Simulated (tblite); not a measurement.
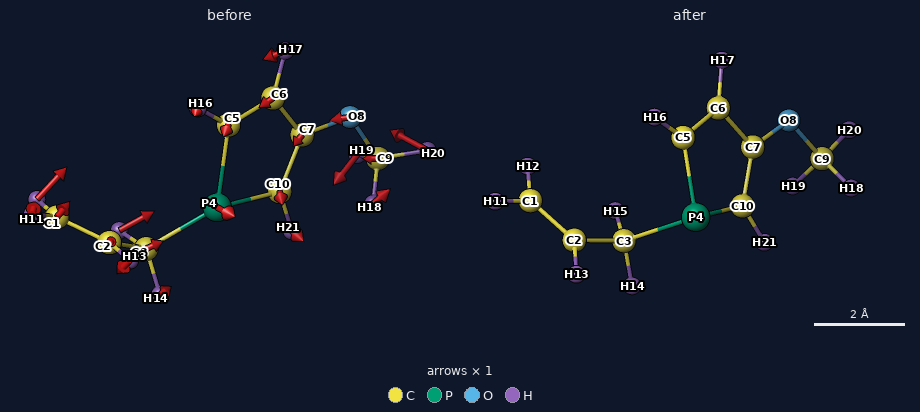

The structure of C8H11OP before (left) and after (right) a relaxation, at one scale. The red arrows give the displacements, at their true length.

A ball-and-stick model, seen at a tilt.

All numbers below come from tblite, GFN2-xTB geometry optimisation, gas phase. 

Question: What changed between the two?

Answer: After 142 geometry steps the energy has fallen by 1.843 eV. The largest move after the best rigid fit is that of H20, 1.14 Å. Largest moves by element: H 1.14 Å, P 0.75 Å, C 0.53 Å, O 0.48 Å. Among the contacts that change: P4–C5 1.913 → 1.807 Å, C6–C7 1.369 → 1.451 Å, C7–O8 1.400 → 1.354 Å, C9–H20 1.130 → 1.088 Å. Among the angles between lasting bonds that change: C3–P4–C10 131.1° → 100.3°, C3–P4–C5 128.9° → 99.5°, P4–C10–H21 110.4° → 122.4°. Groups turn about O8–C9 by about 30°.
